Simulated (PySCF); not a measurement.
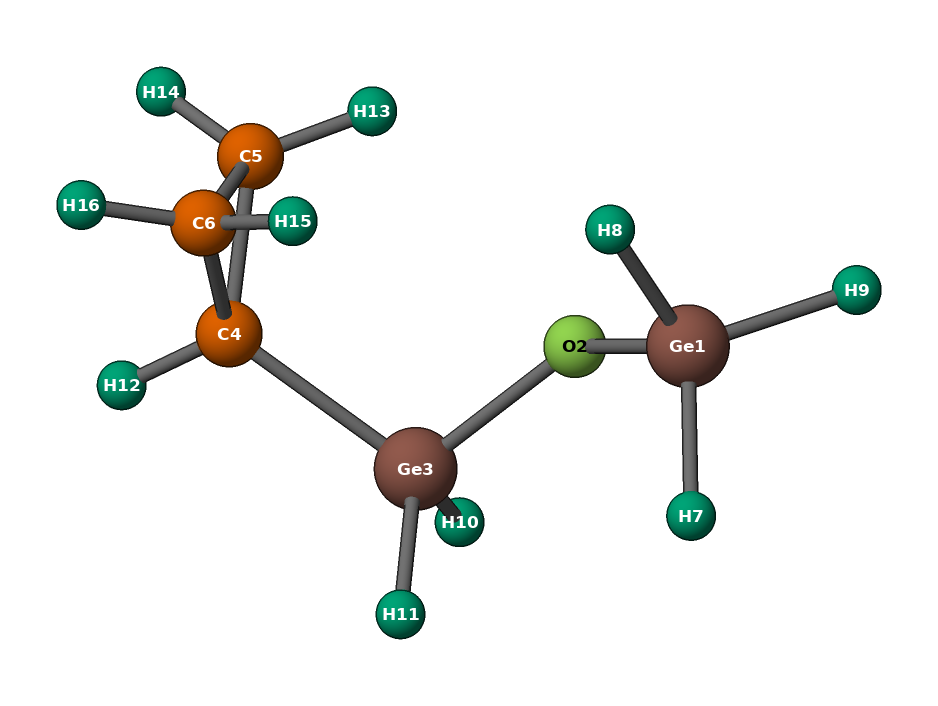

The questions are on Hirshfeld charges. The geometry was computed by an optimisation with PBE0-D3(BJ)/def2-SVP. No frequency run is at hand to confirm it as a minimum. Level of theory: PBE0/pcSseg-1, gas phase (PySCF 2.14.0).

Give the Hirshfeld charges atom by atom.

| atom | value (e) |
| --- | --- |
| Ge1 | 0.38 |
| O2 | −0.34 |
| Ge3 | 0.41 |
| C4 | −0.13 |
| C5 | −0.09 |
| C6 | −0.09 |
| H7 | −0.07 |
| H8 | −0.07 |
| H9 | −0.06 |
| H10 | −0.07 |
| H11 | −0.08 |
| H12 | 0.04 |
| H13 | 0.04 |
| H14 | 0.05 |
| H15 | 0.04 |
| H16 | 0.05 |

Run time: the PBE0/pcSseg-1 NMR shielding run behind this (16 atoms in its input) took 35 s on one thread (processor not recorded).
